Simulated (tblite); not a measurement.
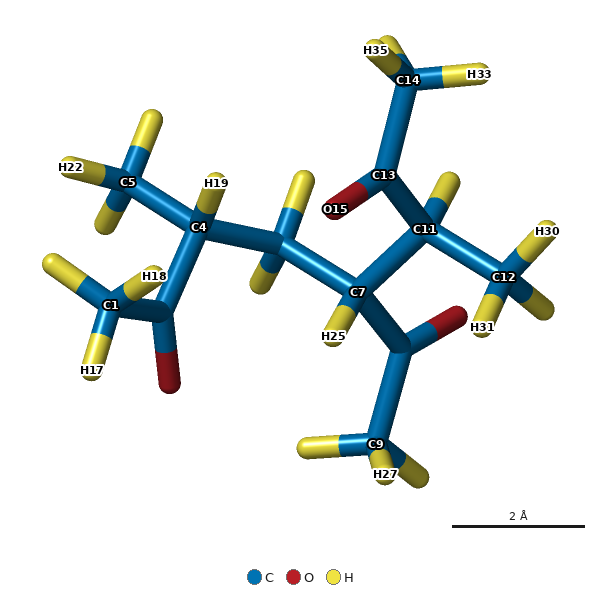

**Figure 1.** The structure as given in the input (stick view, seen at a tilt; atoms are numbered from 1 in the order of the input). Bond lengths as drawn: C–C 1.49 to 1.55 Å, C–H 1.09 to 1.11 Å and C–O 1.23 to 1.24 Å.

## C12H20O3: geometry relaxation (part 1 of 2)

C12H20O3, computed with GFN2-xTB geometry optimisation, gas phase (tblite 0.8.0).

### Input file
```
{"job": {"xc": "GFN2-xTB", "basis": "xTB", "kind": "relax"}, "charge": 0, "multiplicity": 1}
C      3.124800     0.804300    -1.364200
C      2.301800    -0.266000    -0.699100
O      2.231500    -1.404500    -1.169000
C      1.625600     0.100800     0.618600
C      2.624300    -0.107000     1.774100
C      0.356800    -0.753900     0.868500
C     -0.725200    -0.664800    -0.234800
C     -1.392500    -2.033700    -0.280600
C     -0.894300    -3.013000    -1.321600
O     -2.284800    -2.354900     0.520200
C     -1.791000     0.428000     0.020100
C     -2.909800     0.419800    -1.025900
C     -1.173800     1.820000    -0.006900
C     -1.630800     2.803100     1.020200
O     -0.346100     2.146000    -0.871500
H      3.955500     1.092800    -0.716400
H      3.502900     0.437200    -2.312900
H      2.480400     1.669000    -1.560500
H      1.357700     1.154700     0.601400
H      2.970900    -1.143800     1.827300
H      2.173100     0.165600     2.734000
H      3.511000     0.524800     1.628400
H     -0.072600    -0.461800     1.849000
H      0.670200    -1.806500     0.991800
H     -0.270200    -0.491000    -1.210100
H     -1.534300    -3.908200    -1.309900
H     -0.957500    -2.548700    -2.312900
H      0.130600    -3.291800    -1.093600
H     -2.235100     0.282500     1.010600
H     -3.584900     1.269400    -0.872400
H     -2.491200     0.506900    -2.041300
H     -3.508300    -0.488200    -0.973800
H     -2.712700     2.962900     0.923300
H     -1.393800     2.420400     2.027000
H     -1.119500     3.762200     0.877100
```

The first line tells a small driver script what to run in tblite; the rest is the geometry in Å.

Hardware: 1 CPU thread, shared host.

Launch command:
```bash
OMP_NUM_THREADS=1 python <driver script> task.json out
```

### The program's output
```
step      E/eV     max force
  0   -1308.21965    2.552
  1   -1308.25229    2.866
  2   -1308.37771    0.288
  3   -1308.38726    0.209
  4   -1308.40507    0.401
  5   -1308.40985    0.332
  6   -1308.41669    0.254
  7   -1308.42384    0.135
  8   -1308.42720    0.161
  9   -1308.43226    0.148
 10   -1308.43645    0.187
 11   -1308.44063    0.134
 12   -1308.44340    0.158
 13   -1308.44503    0.136
 14   -1308.44606    0.139
 15   -1308.44713    0.089
 16   -1308.44874    0.102
 17   -1308.45001    0.084
 18   -1308.45112    0.065
 19   -1308.45222    0.068
 20   -1308.45346    0.091
 21   -1308.45478    0.075
 22   -1308.45610    0.091
 23   -1308.45757    0.103
 24   -1308.45935    0.098
 25   -1308.46130    0.098
 26   -1308.46300    0.083
 27   -1308.46432    0.085
 28   -1308.46557    0.079
 29   -1308.46720    0.116
 30   -1308.46924    0.117
 31   -1308.47124    0.099
 32   -1308.47302    0.114
 33   -1308.47484    0.099
 34   -1308.47676    0.089
 35   -1308.47874    0.084
 36   -1308.48061    0.069
 37   -1308.48190    0.133
 38   -1308.48331    0.078
 39   -1308.48433    0.064
 40   -1308.48548    0.059
 41   -1308.48599    0.055
 42   -1308.48679    0.049
 43   -1308.48729    0.037
 44   -1308.48729    0.037
 45   -1308.48754    0.033
 46   -1308.48810    0.078
 47   -1308.48831    0.049
 48   -1308.48857    0.058
 49   -1308.48910    0.039
 50   -1308.48929    0.033
 51   -1308.48965    0.065
 52   -1308.48991    0.082
 53   -1308.49018    0.033
 54   -1308.49048    0.029
 55   -1308.49075    0.039
 56   -1308.49099    0.041
 57   -1308.49119    0.033
 58   -1308.49136    0.029
 59   -1308.49155    0.034
 60   -1308.49178    0.031
 61   -1308.49195    0.031
 62   -1308.49217    0.027
 63   -1308.49238    0.033
 64   -1308.49258    0.026
 65   -1308.49276    0.025
 66   -1308.49291    0.026
 67   -1308.49306    0.030
 68   -1308.49320    0.029
 69   -1308.49335    0.022
 70   -1308.49351    0.024
 71   -1308.49367    0.028
 72   -1308.49381    0.030
 73   -1308.49393    0.021
 74   -1308.49408    0.024
 75   -1308.49427    0.029
 76   -1308.49450    0.041
 77   -1308.49475    0.038
 78   -1308.49497    0.024
 79   -1308.49517    0.025
 80   -1308.49536    0.027
 81   -1308.49555    0.034
 82   -1308.49574    0.028
 83   -1308.49592    0.023
 84   -1308.49612    0.028
 85   -1308.49635    0.038
 86   -1308.49663    0.041
 87   -1308.49694    0.032
 88   -1308.49720    0.029
 89   -1308.49738    0.029
 90   -1308.49751    0.022
 91   -1308.49762    0.018
 92   -1308.49772    0.021
 93   -1308.49780    0.019
 94   -1308.49789    0.016
 95   -1308.49799    0.019
 96   -1308.49810    0.022
 97   -1308.49820    0.019
 98   -1308.49830    0.016
 99   -1308.49840    0.018
100   -1308.49852    0.022
101   -1308.49865    0.024
102   -1308.49880    0.023
103   -1308.49896    0.028
104   -1308.49914    0.028
105   -1308.49931    0.027
106   -1308.49945    0.024
107   -1308.49955    0.020
108   -1308.49965    0.018
109   -1308.49974    0.022
110   -1308.49981    0.016
111   -1308.49985    0.016
112   -1308.49989    0.020
113   -1308.49993    0.012
114   -1308.49997    0.019
115   -1308.50001    0.022
116   -1308.50006    0.016
117   -1308.50012    0.016
118   -1308.50021    0.022
119   -1308.50031    0.021
120   -1308.50041    0.022
121   -1308.50048    0.025
122   -1308.50055    0.027
123   -1308.50064    0.021
124   -1308.50073    0.018
125   -1308.50079    0.015
126   -1308.50084    0.016
127   -1308.50090    0.014
128   -1308.50096    0.013
129   -1308.50102    0.013
130   -1308.50108    0.017
131   -1308.50116    0.018
132   -1308.50126    0.018
133   -1308.50135    0.016
134   -1308.50142    0.014
135   -1308.50147    0.013
136   -1308.50152    0.014
137   -1308.50157    0.015
138   -1308.50161    0.012
139   -1308.50165    0.015
140   -1308.50168    0.015
141   -1308.50173    0.014
142   -1308.50177    0.017
143   -1308.50182    0.013
144   -1308.50185    0.011
145   -1308.50189    0.013
146   -1308.50191    0.010
147   -1308.50193    0.008
148   -1308.50194    0.008
149   -1308.50195    0.006
150   -1308.50197    0.009
151   -1308.50199    0.010
152   -1308.50201    0.010
153   -1308.50204    0.012
154   -1308.50207    0.013
155   -1308.50211    0.014
156   -1308.50215    0.014
157   -1308.50220    0.015
158   -1308.50224    0.015
159   -1308.50229    0.014
160   -1308.50234    0.014
161   -1308.50240    0.014
162   -1308.50245    0.015
163   -1308.50250    0.015
164   -1308.50256    0.016
165   -1308.50264    0.018
166   -1308.50272    0.019
167   -1308.50282    0.019
168   -1308.50293    0.022
169   -1308.50306    0.026
170   -1308.50320    0.029
171   -1308.50334    0.022
172   -1308.50343    0.018
173   -1308.50349    0.015
174   -1308.50354    0.014
175   -1308.50360    0.013
176   -1308.50367    0.016
177   -1308.50371    0.017
178   -1308.50375    0.014
179   -1308.50377    0.014
180   -1308.50379    0.009
181   -1308.50381    0.013
182   -1308.50382    0.008
183   -1308.50383    0.007
184   -1308.50384    0.006
185   -1308.50385    0.006
186   -1308.50386    0.011
187   -1308.50387    0.009
188   -1308.50388    0.010
189   -1308.50390    0.009
190   -1308.50392    0.009
191   -1308.50394    0.010
192   -1308.50396    0.009
193   -1308.50399    0.009
194   -1308.50401    0.008
195   -1308.50404    0.009
196   -1308.50406    0.010
197   -1308.50410    0.011
198   -1308.50412    0.012
199   -1308.50415    0.011
200   -1308.50417    0.007
201   -1308.50418    0.008
202   -1308.50419    0.005
203   -1308.50420    0.004
204   -1308.50420    0.004
```

### Trajectory as extended XYZ (Å, eV, eV/Å), 12 frames, from step=0 to step=204
```
35
Properties=species:S:1:pos:R:3:forces:R:3 step=0 energy=-1308.21965
C     3.1248    0.8043   -1.3642   -0.3870   0.1160   0.0680
C     2.3018   -0.2660   -0.6991    0.1000  -1.8650  -0.4950
O     2.2315   -1.4045   -1.1690   -0.0290   1.7440   0.7500
C     1.6256    0.1008    0.6186   -0.2210  -0.3060   0.0990
C     2.6243   -0.1070    1.7741    0.3160   0.0910  -0.0660
C     0.3568   -0.7539    0.8685    0.1920   0.0060   0.4300
C    -0.7252   -0.6648   -0.2348   -0.2750  -0.1700  -0.0500
C    -1.3925   -2.0337   -0.2806   -1.7020  -0.9200   1.4130
C    -0.8943   -3.0130   -1.3216   -0.6040   0.1660   0.0800
O    -2.2848   -2.3549    0.5202    1.7180   0.7250  -1.4880
C    -1.7910    0.4280    0.0201    0.2320   0.2680   0.4200
C    -2.9098    0.4198   -1.0259   -0.0410   0.1700  -0.4950
C    -1.1738    1.8200   -0.0069    1.6390   0.4000  -1.9150
C    -1.6308    2.8031    1.0202   -0.0620   0.1820   0.3720
O    -0.3461    2.1460   -0.8715   -1.4170  -0.6480   1.4870
H     3.9555    1.0928   -0.7164   -0.1940   0.0500  -0.1150
H     3.5029    0.4372   -2.3129    0.1100  -0.0590   0.0120
H     2.4804    1.6690   -1.5605    0.2010  -0.1000   0.1740
H     1.3577    1.1547    0.6014   -0.0380   0.1270  -0.1060
H     2.9709   -1.1438    1.8273   -0.1980   0.1710  -0.0470
H     2.1731    0.1656    2.7340    0.0350  -0.1010  -0.2710
H     3.5110    0.5248    1.6284   -0.2780  -0.1400   0.0470
H    -0.0726   -0.4618    1.8490    0.0860  -0.0630  -0.5090
H     0.6702   -1.8065    0.9918   -0.0520   0.3550  -0.2200
H    -0.2702   -0.4910   -1.2101    0.1770   0.1310   0.0410
H    -1.5343   -3.9082   -1.3099    0.2940   0.2890   0.0490
H    -0.9575   -2.5487   -2.3129    0.2220  -0.1330   0.2720
H     0.1306   -3.2918   -1.0936    0.0500   0.1250  -0.1630
H    -2.2351    0.2825    1.0106   -0.0140  -0.1780  -0.0570
H    -3.5849    1.2694   -0.8724    0.1640  -0.1630   0.0060
H    -2.4912    0.5069   -2.0413   -0.1040  -0.0350   0.3860
H    -3.5083   -0.4882   -0.9738    0.1630  -0.0030   0.0800
H    -2.7127    2.9629    0.9233    0.2990  -0.1360   0.1820
H    -1.3938    2.4204    2.0270   -0.2600   0.1470  -0.3840
H    -1.1195    3.7622    0.8771   -0.1270  -0.2420   0.0160
35
Properties=species:S:1:pos:R:3:forces:R:3 step=18 energy=-1308.45112
C     3.0777    0.7797   -1.3477   -0.0100  -0.0160  -0.0040
C     2.2804   -0.3124   -0.6918    0.0140   0.0160   0.0470
O     2.2045   -1.4325   -1.1323   -0.0010   0.0010  -0.0100
C     1.5972    0.1033    0.6059   -0.0280  -0.0190   0.0030
C     2.6025   -0.0999    1.7459   -0.0250  -0.0040  -0.0160
C     0.3561   -0.7557    0.8608   -0.0270  -0.0290   0.0030
C    -0.7241   -0.6610   -0.2385   -0.0110  -0.0130   0.0130
C    -1.4199   -2.0185   -0.2528    0.0390  -0.0040  -0.0330
C    -0.9070   -2.9665   -1.2977    0.0030  -0.0100   0.0000
O    -2.2766   -2.3091    0.5446    0.0020  -0.0070  -0.0060
C    -1.7527    0.4453    0.0374    0.0080  -0.0100  -0.0220
C    -2.8686    0.4204   -1.0182    0.0100   0.0140  -0.0120
C    -1.1211    1.8240   -0.0371   -0.0280   0.0030  -0.0030
C    -1.6144    2.7879    1.0076    0.0040   0.0250   0.0100
O    -0.3214    2.1344   -0.8866   -0.0320  -0.0330   0.0330
H     3.8799    1.0938   -0.6824   -0.0340   0.0310  -0.0090
H     3.5059    0.4318   -2.2835   -0.0060  -0.0070  -0.0140
H     2.4274    1.6336   -1.5277    0.0110  -0.0080  -0.0230
H     1.3320    1.1599    0.5484    0.0130  -0.0150   0.0010
H     2.9141   -1.1422    1.7754    0.0460   0.0280   0.0320
H     2.1424    0.1512    2.6994    0.0160   0.0000  -0.0120
H     3.4794    0.5288    1.6088   -0.0120  -0.0300   0.0220
H    -0.0886   -0.4929    1.8223    0.0010   0.0180   0.0130
H     0.6911   -1.7926    0.9363    0.0050  -0.0370  -0.0310
H    -0.2497   -0.4750   -1.2052    0.0000  -0.0220   0.0470
H    -1.4732   -3.8943   -1.2821    0.0270  -0.0110   0.0070
H    -0.9704   -2.5068   -2.2819   -0.0310  -0.0130   0.0210
H     0.1454   -3.1716   -1.1058   -0.0010   0.0360  -0.0230
H    -2.1966    0.2738    1.0227    0.0090   0.0490  -0.0410
H    -3.5600    1.2457   -0.8632   -0.0100   0.0090   0.0010
H    -2.4410    0.5112   -2.0140    0.0030   0.0190  -0.0220
H    -3.4287   -0.5091   -0.9580    0.0310   0.0020   0.0200
H    -2.6941    2.8928    0.9208    0.0070  -0.0020   0.0110
H    -1.3969    2.3968    1.9993    0.0110   0.0000   0.0020
H    -1.1427    3.7585    0.8850   -0.0010   0.0370  -0.0030
35
Properties=species:S:1:pos:R:3:forces:R:3 step=37 energy=-1308.48190
C     3.0045    0.7536   -1.3621   -0.0150   0.0530  -0.0180
C     2.2666   -0.3528   -0.6647    0.0350   0.0130  -0.0110
O     2.2024   -1.4748   -1.1050    0.0080   0.0090   0.0580
C     1.5886    0.0578    0.6383    0.0030   0.0070  -0.0340
C     2.5963   -0.1107    1.7807    0.0090   0.0060  -0.0270
C     0.3496   -0.8078    0.8775    0.0010   0.0170   0.0080
C    -0.7252   -0.6607   -0.2227    0.0150   0.0150   0.0330
C    -1.4244   -2.0155   -0.2589    0.0390   0.0230   0.0130
C    -0.8764   -2.9409   -1.3050    0.0380  -0.0240  -0.0590
O    -2.2962   -2.3147    0.5185    0.0060  -0.0160  -0.0400
C    -1.7377    0.4641    0.0434    0.0110  -0.0290  -0.0340
C    -2.8267    0.4453   -1.0429   -0.0160   0.0100   0.0370
C    -1.1024    1.8428   -0.0316   -0.0160  -0.0640   0.0120
C    -1.5898    2.8160    1.0063   -0.0030  -0.0050   0.0120
O    -0.2998    2.1454   -0.8807    0.0240  -0.0240  -0.0230
H     3.7307    1.2217   -0.6992   -0.0570  -0.0510  -0.0060
H     3.5050    0.3778   -2.2515   -0.0030   0.0100   0.0290
H     2.2752    1.5129   -1.6444    0.0100   0.0010  -0.0200
H     1.3137    1.1115    0.5726   -0.0060   0.0010  -0.0040
H     2.9542   -1.1369    1.8228   -0.0280  -0.0090   0.0280
H     2.1316    0.1420    2.7314   -0.0040  -0.0410  -0.0100
H     3.4500    0.5461    1.6357    0.0300   0.0040   0.0040
H    -0.0897   -0.5812    1.8506   -0.0190   0.0340  -0.0090
H     0.6809   -1.8500    0.9093   -0.0090   0.0170  -0.0190
H    -0.2386   -0.4729   -1.1834   -0.0060  -0.0170   0.0420
H    -1.2570   -3.9519   -1.1678    0.0600   0.0640  -0.0180
H    -1.1793   -2.5692   -2.2857    0.0050  -0.0550   0.0670
H     0.2152   -2.9249   -1.2764   -0.1280  -0.0360  -0.0060
H    -2.2045    0.3040    1.0206    0.0250   0.0270  -0.0690
H    -3.5512    1.2370   -0.8655   -0.0030   0.0250  -0.0350
H    -2.3812    0.5913   -2.0270   -0.0280  -0.0040   0.0780
H    -3.3545   -0.5053   -1.0263    0.0250   0.0200  -0.0100
H    -2.6753    2.8693    0.9815   -0.0200  -0.0050   0.0030
H    -1.2962    2.4615    1.9920    0.0090   0.0030   0.0270
H    -1.1696    3.8027    0.8335    0.0100   0.0230  -0.0010
35
Properties=species:S:1:pos:R:3:forces:R:3 step=55 energy=-1308.49075
C     2.9762    0.7594   -1.3733   -0.0010  -0.0040   0.0030
C     2.2685   -0.3531   -0.6554   -0.0020  -0.0010  -0.0160
O     2.2394   -1.4887   -1.0633    0.0050   0.0140   0.0080
C     1.5870    0.0648    0.6421    0.0070  -0.0020  -0.0130
C     2.5933   -0.1195    1.7832   -0.0110  -0.0050   0.0040
C     0.3455   -0.7968    0.8846    0.0000   0.0070  -0.0100
C    -0.7239   -0.6621   -0.2206   -0.0080   0.0140  -0.0110
C    -1.4165   -2.0200   -0.2681   -0.0340   0.0010   0.0190
C    -0.8663   -2.9463   -1.3137    0.0070  -0.0090  -0.0020
O    -2.3005   -2.3245    0.4939    0.0260   0.0190  -0.0150
C    -1.7351    0.4641    0.0408   -0.0140   0.0010  -0.0010
C    -2.8271    0.4581   -1.0399    0.0010  -0.0010  -0.0100
C    -1.0911    1.8374   -0.0304   -0.0050  -0.0170   0.0280
C    -1.5786    2.8143    1.0066    0.0060   0.0000  -0.0070
O    -0.2804    2.1321   -0.8747    0.0060   0.0090  -0.0120
H     3.6736    1.2524   -0.6997   -0.0090   0.0130  -0.0160
H     3.5065    0.3784   -2.2424   -0.0060   0.0130   0.0080
H     2.2355    1.4953   -1.6854   -0.0020  -0.0230   0.0060
H     1.3200    1.1205    0.5764   -0.0030  -0.0110   0.0100
H     2.9339   -1.1519    1.8220    0.0080   0.0030  -0.0020
H     2.1253    0.1252    2.7338    0.0100   0.0080   0.0150
H     3.4558    0.5288    1.6459   -0.0020  -0.0220   0.0120
H    -0.0984   -0.5572    1.8526   -0.0050   0.0040  -0.0090
H     0.6760   -1.8385    0.9236   -0.0020   0.0050   0.0110
H    -0.2316   -0.4735   -1.1770    0.0080  -0.0030  -0.0070
H    -1.2025   -3.9653   -1.1437   -0.0090  -0.0120   0.0110
H    -1.2242   -2.6141   -2.2875    0.0070   0.0050  -0.0040
H     0.2202   -2.9000   -1.3261    0.0150   0.0130  -0.0020
H    -2.2055    0.3103    1.0147    0.0150  -0.0080   0.0160
H    -3.5467    1.2555   -0.8644    0.0030  -0.0140   0.0040
H    -2.3816    0.6066   -2.0212    0.0030  -0.0020  -0.0100
H    -3.3539   -0.4921   -1.0292   -0.0220   0.0160   0.0000
H    -2.6655    2.8532    0.9962    0.0040  -0.0100   0.0090
H    -1.2651    2.4738    1.9923   -0.0040  -0.0020  -0.0100
H    -1.1738    3.8059    0.8216    0.0090   0.0020  -0.0060
```

Timing: the GFN2-xTB geometry optimisation behind this (35 atoms in its input) needed 3.1 s of wall time on one thread of Arm Neoverse V1. The machine was shared with other jobs.
